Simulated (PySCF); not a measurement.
## C$_{5}$H$_{15}$ClSi$_{3}$: NMR shielding calculation

C$_{5}$H$_{15}$ClSi$_{3}$, SMILES C[Si@@H]1C[SiH](Cl)C[Si@@H](C)C1, computed with GIAO PBE0/pcSseg-1 NMR shielding, non-relativistic, gas phase (PySCF 2.14.0).

The geometry comes from this level: GFN2-xTB. Figures and captions count atoms from 1; the log counts them from 0 in places.

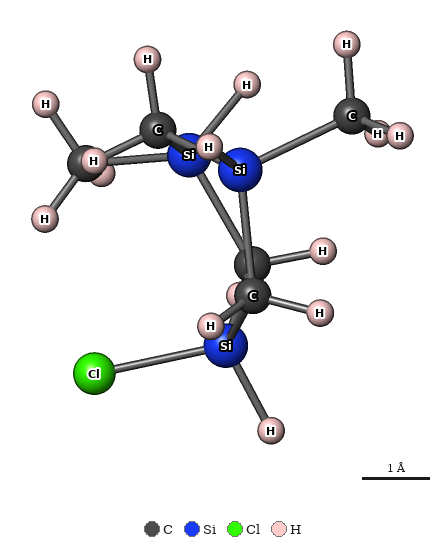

**Figure 1.** The input geometry (ball-and-stick view, seen at a tilt). Bond lengths as drawn: Cl–Si 2.03 Å, C–H 1.09 Å, C–Si 1.90 to 1.92 Å and H–Si 1.47 to 1.48 Å.

Input file:
```
{"job": {"xc": "PBE0", "basis": "pcSseg-1", "kind": "nmr", "pop": false}, "charge": 0, "multiplicity": 1}
C      2.597691     0.592613    -1.004287
Si     1.750060     0.351044     0.679477
C      0.126153     1.338695     0.724441
Si    -1.148784     0.859207    -0.610283
C     -2.902803     1.254116     0.004634
C     -1.027416    -1.015005    -0.988909
Si    -0.368954    -2.069162     0.442139
Cl    -1.597978    -1.836325     2.046256
C      1.378160    -1.509009     0.934768
H      2.798539     1.642028    -1.193261
H      3.545396     0.065312    -1.051880
H      1.974787     0.228027    -1.815309
H      2.659815     0.809451     1.750389
H      0.343876     2.402106     0.645158
H     -0.331032     1.198394     1.703272
H     -0.877740     1.602127    -1.858667
H     -2.997375     2.297373     0.289658
H     -3.153809     0.650656     0.872302
H     -3.646854     1.054622    -0.760573
H     -2.007045    -1.380570    -1.292523
H     -0.373822    -1.161401    -1.846527
H     -0.402050    -3.503635     0.122581
H      1.543845    -1.761489     1.980768
H      2.105606    -2.089407     0.370282
```

The first line tells a small driver script what to run in PySCF; the rest is the geometry in Å.

Machine: 1 CPU thread, shared host.

Run as:
```bash
OMP_NUM_THREADS=1 python <driver script> task.json out
```

Output:
```
coarse grid: 21232 points
cycle   1  E = -1527.3657609172  dE =  5.637e-01  |g| = 6.868e-01  |ddm| = 4.447e+00
cycle   2  E = -1527.3387618429  dE =  2.700e-02  |g| = 7.508e-01  |ddm| = 1.207e+00
cycle   3  E = -1527.4834530788  dE = -1.447e-01  |g| = 4.909e-02  |ddm| = 6.859e-01
cycle   4  E = -1527.4840142168  dE = -5.611e-04  |g| = 2.504e-02  |ddm| = 1.019e-01
cycle   5  E = -1527.4841704928  dE = -1.563e-04  |g| = 4.314e-03  |ddm| = 3.367e-02
cycle   6  E = -1527.4841749526  dE = -4.460e-06  |g| = 1.619e-03  |ddm| = 6.428e-03
final grid: 184144 points
cycle   7  E = -1527.5335206510  dE = -4.870e-05  |g| = 9.486e-03  |ddm| = 3.685e-02
cycle   8  E = -1527.5335128569  dE =  7.794e-06  |g| = 1.082e-02  |ddm| = 1.690e-02
cycle   9  E = -1527.5335428554  dE = -3.000e-05  |g| = 5.337e-04  |ddm| = 9.412e-03
cycle  10  E = -1527.5335428978  dE = -4.232e-08  |g| = 2.065e-04  |ddm| = 8.458e-04
cycle  11  E = -1527.5335429085  dE = -1.076e-08  |g| = 5.019e-05  |ddm| = 3.066e-04
cycle  12  E = -1527.5335429091  dE = -6.085e-10  |g| = 1.377e-05  |ddm| = 6.907e-05
```

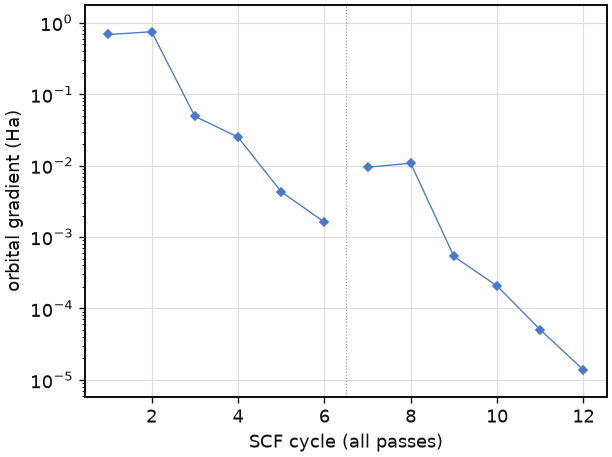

**Figure 2.** Convergence of the self-consistent field: orbital gradient against the SCF cycle. The dotted line marks the change from a coarse to the final integration grid. The first 6 cycles use a coarse grid, the final grid takes over at cycle 7, and the field converges after 12 cycles in all.

```
converged SCF energy = -1527.5335429091

GIAO shielding tensors (ppm)
atom      isotropic    diamagn.    paramagn.     s11        s22        s33       span
  0 C      187.605     254.437     -66.832    180.854    188.926    193.036     12.182
  1 Si     370.690     881.458    -510.768    345.532    377.928    388.610     43.079
  2 C      191.337     260.911     -69.574    186.338    189.487    198.184     11.846
  3 Si     372.084     881.817    -509.733    342.938    383.181    390.134     47.196
  4 C      185.594     253.187     -67.593    178.726    184.905    193.150     14.424
  5 C      186.067     260.864     -74.797    177.847    187.189    193.165     15.319
  6 Si     340.912     879.256    -538.344    294.962    361.113    366.662     71.700
  7 Cl     943.895    1150.361    -206.466    901.110    955.096    975.480     74.370
  8 C      185.937     259.633     -73.696    174.853    183.349    199.608     24.755
  9 H       31.548      30.673       0.874     26.640     28.696     39.307     12.668
 10 H       31.614      29.625       1.989     26.778     28.472     39.591     12.813
 11 H       31.675      34.194      -2.519     26.716     31.917     36.393      9.677
 12 H       26.838      29.870      -3.031     23.595     23.957     32.963      9.368
 13 H       31.849      32.907      -1.058     26.596     28.727     40.225     13.629
 14 H       31.664      34.689      -3.024     28.200     29.244     37.549      9.348
 15 H       26.982      31.164      -4.183     23.635     25.062     32.248      8.612
 16 H       31.505      29.752       1.752     26.597     28.562     39.355     12.758
 17 H       31.112      32.079      -0.967     25.510     31.433     36.392     10.881
 18 H       31.517      29.426       2.091     26.854     28.292     39.404     12.550
 19 H       31.617      32.118      -0.501     27.356     28.545     38.949     11.593
 20 H       31.850      34.246      -2.396     27.532     28.887     39.132     11.600
 21 H       25.998      28.162      -2.164     22.013     23.618     32.363     10.349
 22 H       31.451      31.084       0.367     26.473     29.066     38.814     12.341
 23 H       31.899      31.928      -0.029     26.614     29.472     39.610     12.996
```

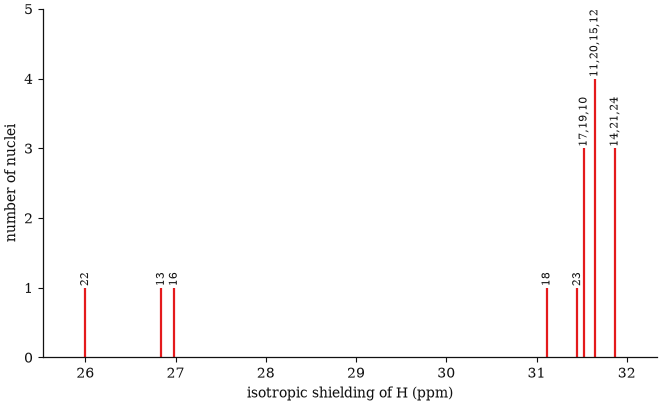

**Figure 3.** Isotropic shieldings of the hydrogen nuclei in this fixed geometry, labelled by atom number; shielding grows to the right, so chemical shift grows to the left. The least shielded is H22 (26.0 ppm), the most shielded H24 (31.9 ppm).

Key numbers:

- outcome: converged
- total energy: −1527.533543 hartree
- HOMO: −8.00 eV
- LUMO: 0.89 eV
- dipole moment: 1.66 D
- isotropic shielding, C: 185.6 to 191.3 ppm
- isotropic shielding, Si: 340.9 to 372.1 ppm
- isotropic shielding, Cl: 943.9 ppm
- isotropic shielding, H: 26.0 to 31.9 ppm
- wall time: 51 s
- peak memory: 1.2 GiB

Hardware used: one thread of Arm Neoverse V2. The machine was shared with other jobs.
